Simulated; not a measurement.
```
CELL_PARAMETERS angstrom
3.20632 0.00000 0.00000
-1.60316 2.77676 0.00000
0.00000 0.00000 17.50000
ATOMIC_POSITIONS crystal
B 0.33333 0.66667 0.25714
P 0.66667 0.33333 0.25714
Ga 0.50000 0.33333 0.49829
N 0.83333 0.00000 0.49829
```

Level of theory: DFT PBE+D3(BJ), scalar-relativistic, plane waves, PAW.

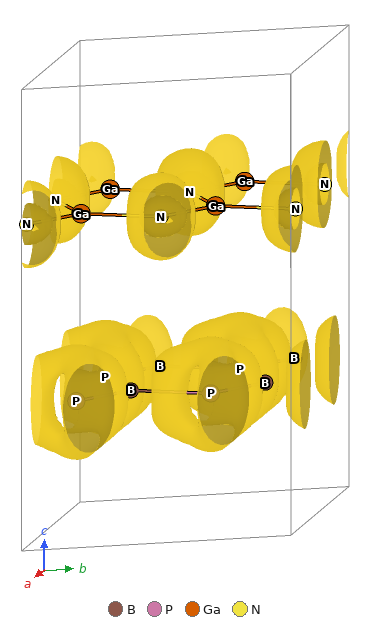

GaBPN (slab). Isosurface of the electron localisation function at 0.75 (yellow), seen slightly off an axis. Only the valence region is drawn (cores and ρ < 0.01 e/Å³ removed). Sticks mark near contacts.

In a PAW calculation such maps are meaningful between the atoms, not at the nuclei.

### Describe the localisation domains.

The surface consists of one region on P in which the atom's valence shell and bonds are merged and one region wrapped around N (its valence shell), counted in one cell of 4 atoms. Counts are for one cell; the picture repeats the cell along the surface.

Values along the shortest contacts:
Ga–N (1.85 Å): the ELF peaks at about 0.85 in the valence shell of N, 0.6 Å from its nucleus, and is about 0.50 at the midpoint. B–P (1.85 Å): the ELF peaks at about 0.95 between the atoms; a shared electron pair.

### Metal or insulator at this level of theory?

It is gapped, with a Kohn–Sham gap of 0.88 eV on the k-point mesh, an upper bound to the gap of this method.

Cost: the PBE+D3(BJ) single point behind this (4 atoms in its input) took 15 s (wall time) on one thread of Intel Xeon Platinum 8259CL (Skylake/Cascade Lake), with a peak memory of 0.48 GiB. The command was `dft run input.yaml --threads 1 --pin off --max-ram 3072MiB --backend cpu --events-out ev --progress --plain --runs-dir out`. The host was shared, so the time is rough. The program was a development build.
